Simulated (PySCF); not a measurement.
Geometry relaxation, with input and output: CHCl$_{3}$ (charge +1)

The run: geometry relaxation of CHCl$_{3}$, charge +1, multiplicity 2, SMILES ClC(Cl)[Cl+]. Method and program: PBE0-D3(BJ)/def2-SVP geometry optimisation, gas phase (PySCF 2.14.0).

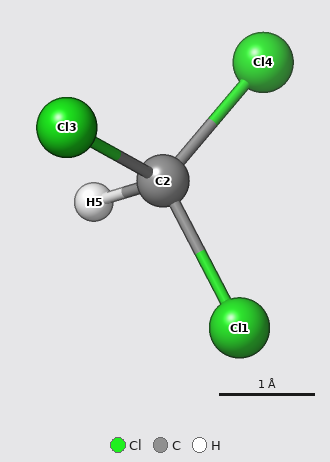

*The starting structure (ball-and-stick view, seen at a tilt; atoms are numbered from 1 in the order of the input).*

Bond lengths as drawn: C–Cl 1.77 Å and C–H 1.12 Å.

**Results in brief**

| quantity | value |
| --- | --- |
| outcome | converged |
| total energy | −1417.924684 hartree |
| ⟨S²⟩ | 0.754 |
| point group | C3v |
| hardware | 1 CPU thread, shared host |
| wall time | 16 s |
| peak memory | 0.33 GiB |

**Input**
```
{"job": {"xc": "PBE0", "basis": "def2-SVP", "d3": "d3bj", "grid": 1, "kind": "geom"}, "charge": 1, "multiplicity": 2}
Cl    -1.353014    -0.294918    -1.093500
C      0.016661     0.034909    -0.022064
Cl    -0.408206     0.121966     1.694734
Cl     1.456190    -0.936740    -0.365432
H      0.321742     1.077839    -0.280057
```

The first line tells a small driver script what to run in PySCF; the rest is the geometry in Å.

Command:
```bash
OMP_NUM_THREADS=1 python <driver script> task.json out
```

**Log**
```
step   0  E = -1417.92034252  max force = 0.038950
step   1  E = -1417.92416598  max force = 0.010913
step   2  E = -1417.92454703  max force = 0.002163
step   3  E = -1417.92468258  max force = 0.000597
step   4  E = -1417.92468375  max force = 0.000225
optimisation converged
```

**Trajectory as extended XYZ (Å, eV, eV/Å), 5 frames, from step=0 to step=4**
```
5
Properties=species:S:1:pos:R:3:forces:R:3 step=0 energy=-38583.57779
Cl   -1.3530   -0.2949   -1.0935    0.6927   0.4433   0.4083
C     0.0167    0.0349   -0.0221   -0.5756  -2.0029   0.4918
Cl   -0.4082    0.1220    1.6947    0.2745   0.2538  -0.8439
Cl    1.4562   -0.9367   -0.3654   -0.5599   0.7357   0.0865
H     0.3217    1.0778   -0.2801    0.1682   0.5700  -0.1427
5
Properties=species:S:1:pos:R:3:forces:R:3 step=1 energy=-38583.68183
Cl    1.0601   -0.9404   -1.0297   -0.0964  -0.1383   0.1007
C    -0.0097   -0.0636    0.0020    0.1180   0.5611  -0.1103
Cl   -1.6749    0.0172   -0.4549    0.0493  -0.1810   0.0639
Cl    0.3546   -0.0233    1.6914   -0.0592  -0.1817  -0.0666
H     0.3039    1.0133   -0.2748   -0.0117  -0.0601   0.0123
5
Properties=species:S:1:pos:R:3:forces:R:3 step=2 energy=-38583.69220
Cl    1.0425   -0.9614   -1.0121    0.1112   0.0123  -0.1032
C     0.0011   -0.0238   -0.0080   -0.0529  -0.0942   0.0420
Cl   -1.6691   -0.0111   -0.4444   -0.0916   0.0897  -0.0582
Cl    0.3443   -0.0514    1.6834    0.0555   0.0849   0.1005
H     0.3152    1.0510   -0.2850   -0.0223  -0.0928   0.0190
5
Properties=species:S:1:pos:R:3:forces:R:3 step=3 energy=-38583.69589
Cl    1.0493   -0.9558   -1.0182    0.0052  -0.0022  -0.0044
C    -0.0025   -0.0346   -0.0049   -0.0096   0.0266   0.0056
Cl   -1.6730   -0.0018   -0.4488    0.0086   0.0032  -0.0002
Cl    0.3486   -0.0424    1.6877    0.0009   0.0030  -0.0053
H     0.3116    1.0378   -0.2819   -0.0051  -0.0307   0.0042
5
Properties=species:S:1:pos:R:3:forces:R:3 step=4 energy=-38583.69592
Cl    1.0495   -0.9551   -1.0184    0.0037  -0.0058  -0.0030
C    -0.0029   -0.0347   -0.0046   -0.0079   0.0116   0.0057
Cl   -1.6729   -0.0014   -0.4488    0.0028   0.0003  -0.0002
Cl    0.3486   -0.0419    1.6876    0.0002   0.0002  -0.0017
H     0.3115    1.0363   -0.2819    0.0011  -0.0062  -0.0008
```

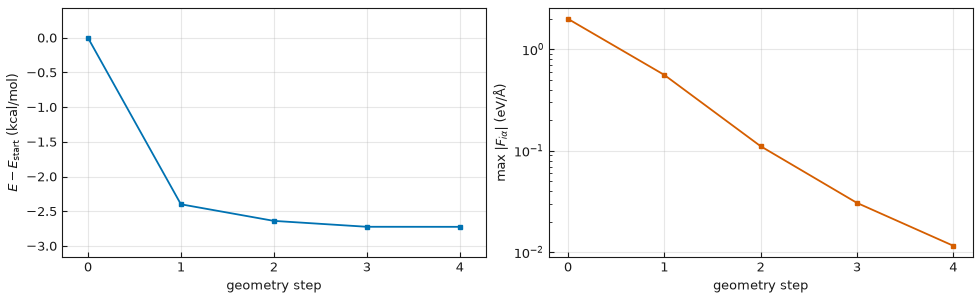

*Progress of the relaxation, step by step (steps are counted from 0).*

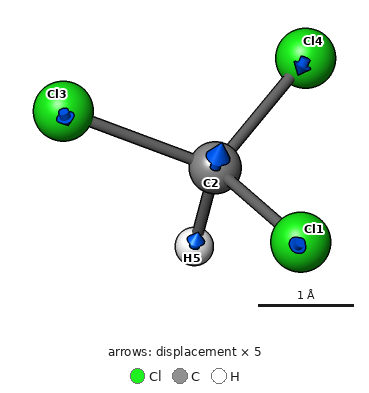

*The starting structure with the displacements as blue arrows, magnified 5 times (ball-and-stick view, seen at a tilt). The two geometries are laid on each other by the best rigid fit.*

The largest move after the best rigid fit is that of C2, 0.074 Å. Largest moves by element: C 0.074 Å, Cl 0.043 Å, H 0.041 Å. Among the contacts that change: C2–Cl3 1.771 → 1.728 Å, C2–H5 1.117 → 1.150 Å. Among the angles that change: Cl1–C2–H5 104.2° → 100.8°, Cl1–C2–Cl3 114.2° → 116.6°. The energy falls by 2.72 kcal/mol in 4 geometry steps. Largest force component: 2 eV/Å at the start, 0.012 eV/Å at the end. (Atoms are counted from 1 in the order of the input.)

Hardware: one thread of Arm Neoverse V1. The machine was shared with other jobs.
